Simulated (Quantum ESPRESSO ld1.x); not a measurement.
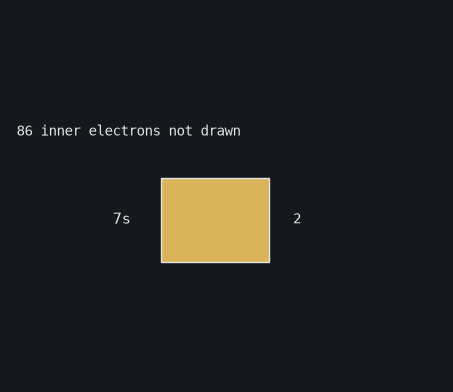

Figure 1. The outer shells as the input fills them: a box for each of the 2l + 1 orbitals, shaded by the share of the shell that is filled, with the electron count at the right.

**Run report: Ac⁺, atomic calculation**

System: Ac⁺ (Z = 89, 88 electrons) in the configuration [Rn] 7s2.
Method: non-relativistic Kohn-Sham, revPBE, spin-unpolarised, spherical densities, point nucleus (Quantum ESPRESSO ld1.x 7.5).

## Input
```
 &input
    zed=89.0,
    iswitch=1,
    rel=0,
    dft='REVPBE',
    config='[Rn] 7s2',
    verbosity='high',
    prefix='ld1',
    max_out_wfc=37,
    file_charge='ld1.rho',
 /
```

Hardware: 1 CPU thread, shared host.

## The program's output
```
     Program LD1 v.7.5 starts

     --------------------------- All-electron run ----------------------------

     atomic number is 89.00
     dft =REVPBE   lsd =0 sic =0 latt =0  beta=0.20 tr2=1.0E-14
     Exchange-correlation= REVPBE
                           (   1   4   4   4   0   0   0)
     mesh =2013 r(mesh) = 100.21959 a.u. xmin = -7.00 dx = 0.00800
     1 Ry =  13.60569312 eV

     n l     nl                  e(Ry)          e(Ha)          e(eV)
     1 0     1S 1( 2.00)   -6891.175796775   -3445.587898388 -93759.2231475
     2 0     2S 1( 2.00)   -1186.398311330    -593.199155665 -16141.7713456
     2 1     2P 1( 6.00)   -1146.323447225    -573.161723612 -15596.5250426
     3 0     3S 1( 2.00)    -295.335416901    -147.667708451  -4018.2430507
     3 1     3P 1( 6.00)    -275.907852102    -137.953926051  -3753.9175659
     4 0     4S 1( 2.00)     -72.983225332     -36.491612666   -992.9873670
     4 1     4P 1( 6.00)     -64.145851923     -32.072925961   -872.7487764
     3 2     3D 1(10.00)    -239.647248714    -119.823624357  -3260.5669238
     5 0     5S 1( 2.00)     -16.004799383      -8.002399691   -217.7563889
     5 1     5P 1( 6.00)     -12.699133473      -6.349566737   -172.7805130
     4 2     4D 1(10.00)     -47.720168869     -23.860084434   -649.2659734
     6 0     6S 1( 2.00)      -2.925116224      -1.462558112    -39.7982337
     5 2     5D 1(10.00)      -7.002578993      -3.501289497    -95.2749408
     4 3     4F 1(14.00)     -25.096660739     -12.548330370   -341.4574644
     6 1     6P 1( 6.00)      -2.012230576      -1.006115288    -27.3777917
     7 0     7S 1( 2.00)      -0.618127155      -0.309063578     -8.4100484

     final scf error:  7.2E-15 reached in  36 iterations

     Etot =  -47452.355131 Ry,  -23726.177566 Ha, -645622.181879 eV

     Ekin =   47442.455882 Ry,   23721.227941 Ha,  645487.495734 eV
     Encl = -112546.323985 Ry,  -56273.161993 Ha,-1531270.746266 eV
     Eh   =   18476.399551 Ry,    9238.199775 Ha,  251384.222305 eV
     Exc  =    -824.886579 Ry,    -412.443289 Ha,  -11223.153651 eV

     normalization and overlap integrals

     s(1S/1S) =  1.000000  <r> =   0.0170  <r2> =    0.0004  r(max) =   0.0113
     s(1S/2S) = -0.000000
     s(1S/3S) =  0.000000
     s(1S/4S) = -0.000000
     s(1S/5S) = -0.000000
     s(1S/6S) = -0.000000
     s(1S/7S) = -0.000000
     s(2S/2S) =  1.000000  <r> =   0.0712  <r2> =    0.0059  r(max) =   0.0613
     s(2S/3S) = -0.000000
     s(2S/4S) = -0.000000
     s(2S/5S) = -0.000000
     s(2S/6S) = -0.000000
     s(2S/7S) = -0.000000
     s(2P/2P) =  1.000000  <r> =   0.0601  <r2> =    0.0044  r(max) =   0.0474
     s(2P/3P) = -0.000000
     s(2P/4P) =  0.000000
     s(2P/5P) = -0.000000
     s(2P/6P) = -0.000000
     s(3S/3S) =  1.000000  <r> =   0.1778  <r2> =    0.0360  r(max) =   0.1652
     s(3S/4S) = -0.000000
     s(3S/5S) = -0.000000
     s(3S/6S) = -0.000000
     s(3S/7S) =  0.000000
     s(3P/3P) =  1.000000  <r> =   0.1688  <r2> =    0.0329  r(max) =   0.1550
     s(3P/4P) =  0.000000
     s(3P/5P) =  0.000000
     s(3P/6P) =  0.000000
     s(4S/4S) =  1.000000  <r> =   0.3822  <r2> =    0.1642  r(max) =   0.3618
     s(4S/5S) =  0.000000
     s(4S/6S) =  0.000000
     s(4S/7S) =  0.000000
     s(4P/4P) =  1.000000  <r> =   0.3824  <r2> =    0.1656  r(max) =   0.3589
     s(4P/5P) = -0.000000
     s(4P/6P) = -0.000000
     s(3D/3D) =  1.000000  <r> =   0.1465  <r2> =    0.0250  r(max) =   0.1209
     s(3D/4D) =  0.000000
     s(3D/5D) =  0.000000
     s(5S/5S) =  1.000000  <r> =   0.8024  <r2> =    0.7184  r(max) =   0.7553
     s(5S/6S) = -0.000000
     s(5S/7S) =  0.000000
     s(5P/5P) =  1.000000  <r> =   0.8411  <r2> =    0.7929  r(max) =   0.7861
     s(5P/6P) = -0.000000
     s(4D/4D) =  1.000000  <r> =   0.3805  <r2> =    0.1663  r(max) =   0.3476
     s(4D/5D) = -0.000000
     s(6S/6S) =  1.000000  <r> =   1.7878  <r2> =    3.5597  r(max) =   1.6411
     s(6S/7S) =  0.000000
     s(5D/5D) =  1.000000  <r> =   0.9509  <r2> =    1.0259  r(max) =   0.8516
     s(4F/4F) =  1.000000  <r> =   0.3719  <r2> =    0.1622  r(max) =   0.2986
     s(6P/6P) =  1.000000  <r> =   2.0033  <r2> =    4.4947  r(max) =   1.8065
     s(7S/7S) =  1.000000  <r> =   4.3317  <r2> =   20.8448  r(max) =   3.9565

     ------------------------ End of All-electron run ------------------------
```

## Orbitals

```tsv
orbital	occupation	energy (eV)	⟨r⟩ (bohr)	outer maximum (bohr)
1s	2	−93759.2	0.01699	0.0113
2s	2	−16141.8	0.07123	0.0613
2p	6	−15596.5	0.06009	0.0474
3s	2	−4018.2	0.1778	0.165
3p	6	−3753.9	0.1688	0.155
3d	10	−3260.6	0.1465	0.121
4s	2	−992.987	0.3822	0.362
4p	6	−872.749	0.3824	0.359
4d	10	−649.266	0.3805	0.348
4f	14	−341.457	0.3719	0.299
5s	2	−217.756	0.8024	0.755
5p	6	−172.781	0.8411	0.786
5d	10	−95.275	0.9509	0.852
6s	2	−39.798	1.788	1.64
6p	6	−27.378	2.003	1.81
7s	2	−8.410	4.332	3.96
```

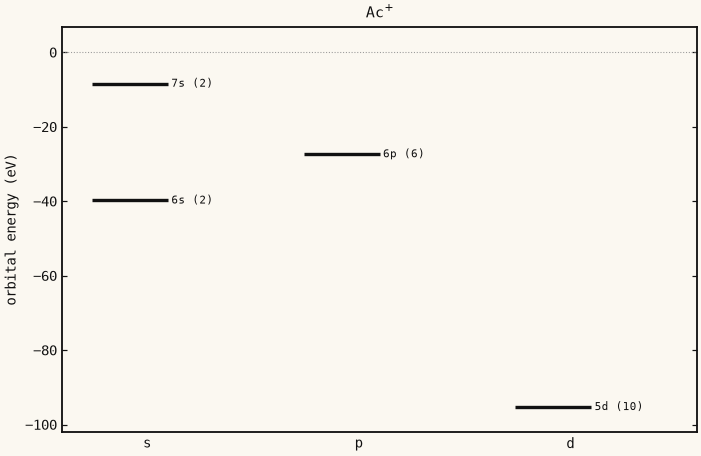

Figure 2. The outer levels are drawn by angular momentum (occupations in brackets). The highest occupied level is 7s at −8.41 eV. From the top down the occupied levels run 7s (−8.41 eV), 6p (−27.4 eV), 6s (−39.8 eV), 5d (−95.3 eV). The semi-empirical ionisation energy (NIST) is 11.8 eV; minus the highest level, 8.41 eV, lies 28 % below it, as is usual for a semilocal functional, whose potential decays too fast. Relativity, left out here, matters at this nuclear charge.

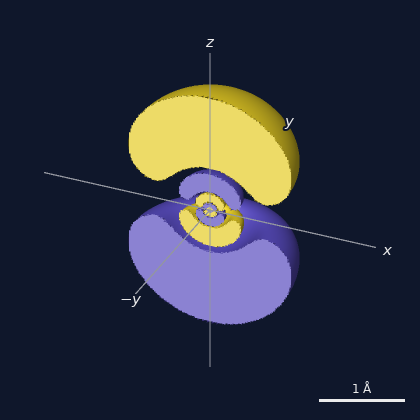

Figure 3. The 6p(z) orbital. The radial function comes from the spherical calculation and is multiplied by a real spherical harmonic; the overall sign is chosen so that the largest lobe of P(r) is positive. The surface of constant |ψ| that holds about 80 % of the electron is drawn, yellow where ψ is positive and blue where it is negative, with the half in front of the xz plane cut away and the cut face painted. It has the nodal plane xy and 4 radial nodes, at r = 0.0682, 0.189, 0.434 and 0.992 bohr. The outermost maximum of P² lies at 1.81 bohr, ⟨r⟩ = 2.00 bohr, 90 % of the charge lies within 2.87 bohr, and the eigenvalue is −27.4 eV, with 6 electrons in the shell.

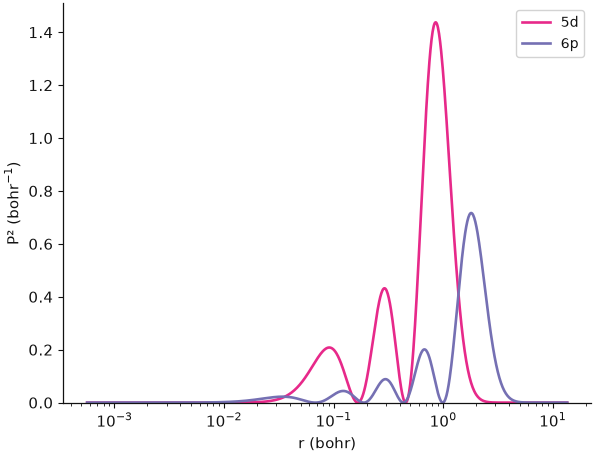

Figure 4. The radial probability densities P² of 5d and 6p. 5d: outer maximum at 0.852 bohr, ⟨r⟩ = 0.951 bohr, 2 nodes, eigenvalue −95.3 eV; 6p: outer maximum at 1.81 bohr, ⟨r⟩ = 2.00 bohr, 4 nodes, eigenvalue −27.4 eV.

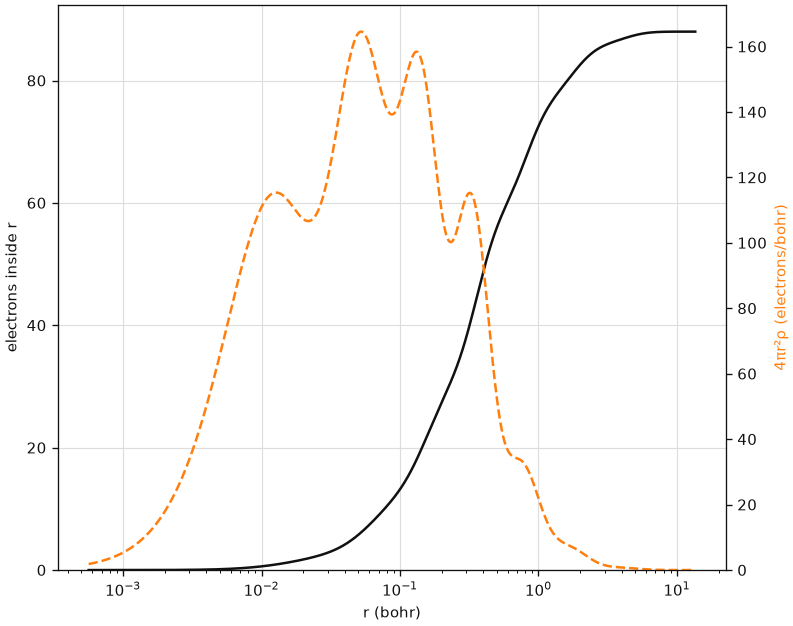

Figure 5. The number of electrons inside radius r (solid) and the radial density 4πr²ρ (dashed). The count levels off at 88 electrons. Half of them lie within 0.353 bohr, 90 % within 1.52 bohr and 99 % within 4.46 bohr. The radial density has minima at 0.0218, 0.0871 and 0.233 bohr, where the count stands at 1.9, 11.4 and 30.8; these part the shells that the density resolves.

## Results in brief

- outcome: converged
- total energy: −23726.1776 hartree
- kinetic energy: 23721.2279 hartree
- electron–nucleus energy: −56273.1620 hartree
- Hartree energy: 9238.1998 hartree
- exchange–correlation energy: −412.443289 hartree
- radius at density 0.001 e/bohr³: 5.40 bohr
- SCF iterations: 36
- wall time: 0.65 s

## Notes

Relativity is left out, which matters for an atom this heavy.
